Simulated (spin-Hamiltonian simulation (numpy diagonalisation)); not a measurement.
# A spin-3/2 vacancy: spin levels against field

Levels of a spin Hamiltonian for a vacancy with spin 3/2 with the field along y. Spin S = 3/2; g = 2.0036; no zero-field splitting.

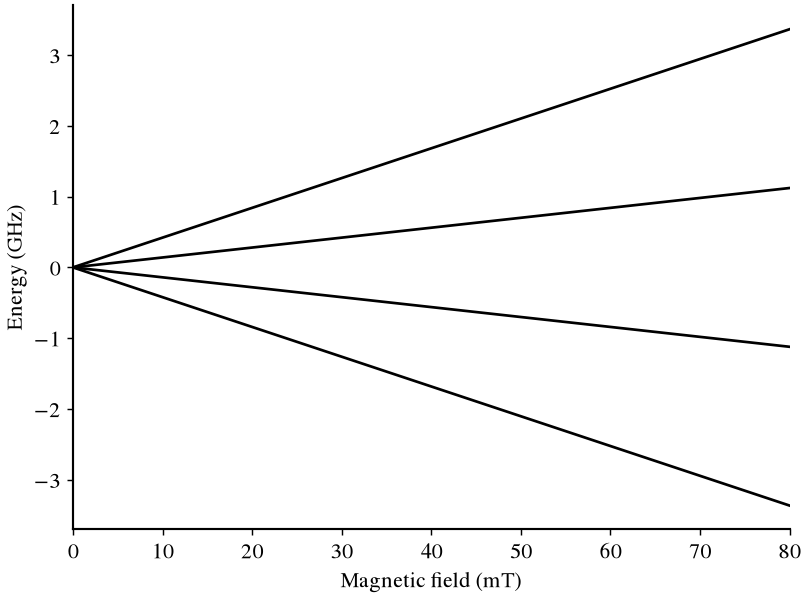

The diagram has 4 levels: 2S + 1 = 4 for the electron spin; the nucleus is left out. At zero field they coincide.

Values given without a source come from calculations.
